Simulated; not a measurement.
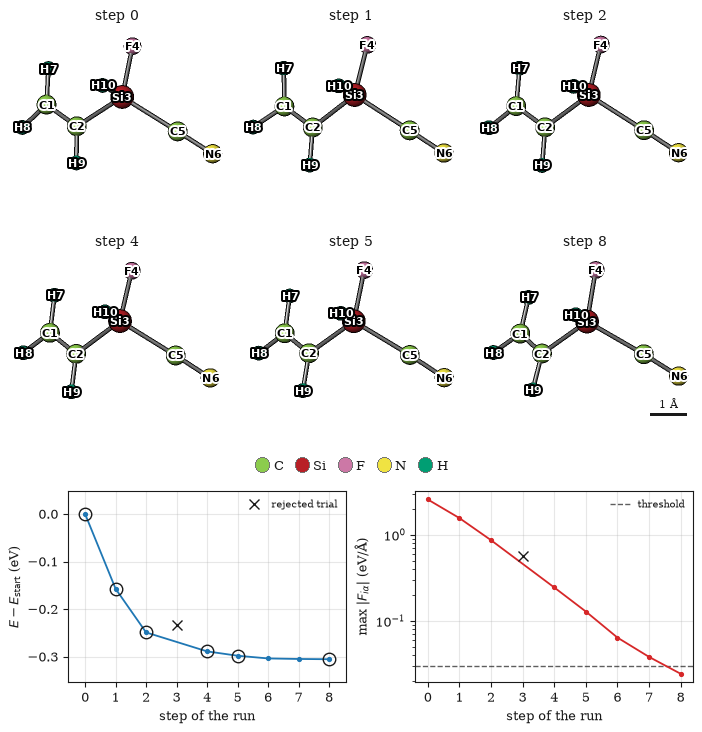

Frames of a relaxation of C$_{3}$H$_{4}$FNSi (coarse preliminary run), marked on the history of the run. A ball-and-stick model, seen at a tilt.

The start comes from a force field.

Method: RKS PBE-D4/def2-SVP. (force threshold 0.03 eV/Å; at most 200 steps)

**What happens along the run?**

After 7 accepted moves (8 points after the start) the energy has fallen by 0.305 eV. Largest force component: 2.6 eV/Å at the start, 0.024 eV/Å at the end. The line search rejected the trial step at point 3 of the run, counted from 0. The atom that moves furthest after the best rigid fit is H9 (0.41 Å). Largest moves by element: H 0.41 Å, N 0.31 Å, C 0.20 Å, Si 0.17 Å, F 0.17 Å. Some distances before and after: C1–H7 1.052 → 1.104 Å, C2–H9 1.061 → 1.106 Å, Si3–F4 1.598 → 1.637 Å, C2–Si3 1.827 → 1.856 Å. Among the angles between lasting bonds that change: Si3–C2–H9 111.2° → 118.7°, C2–Si3–H10 108.9° → 115.3°, C2–C1–H8 115.9° → 121.9°. Among other motions, groups turn about C2–Si3 by about 20°. The run took 11 s on 4 threads of Arm Neoverse V2 (shared host). From step 0 to 1: C1 moves most (0.15 Å), energy −0.157 eV. From step 1 to 2: H8 moves most (0.13 Å), energy −0.092 eV. From step 2 to 4: N and H atoms move most (0.10 Å), energy −0.040 eV. From step 4 to 5: H9 moves most (0.10 Å), energy −0.009 eV. From step 5 to 8: H7 moves most (0.16 Å), energy −0.007 eV.

```csv
step,"E − E(0), eV","largest force component, eV/Å",note
0,0.0000,2.5737,
1,-0.1572,1.5651,
2,-0.2489,0.8669,
3,-0.2342,0.5711,rejected
4,-0.2887,0.2451,
5,-0.2979,0.1288,
6,-0.3036,0.0641,
7,-0.3047,0.0383,
8,-0.3052,0.0244,
```
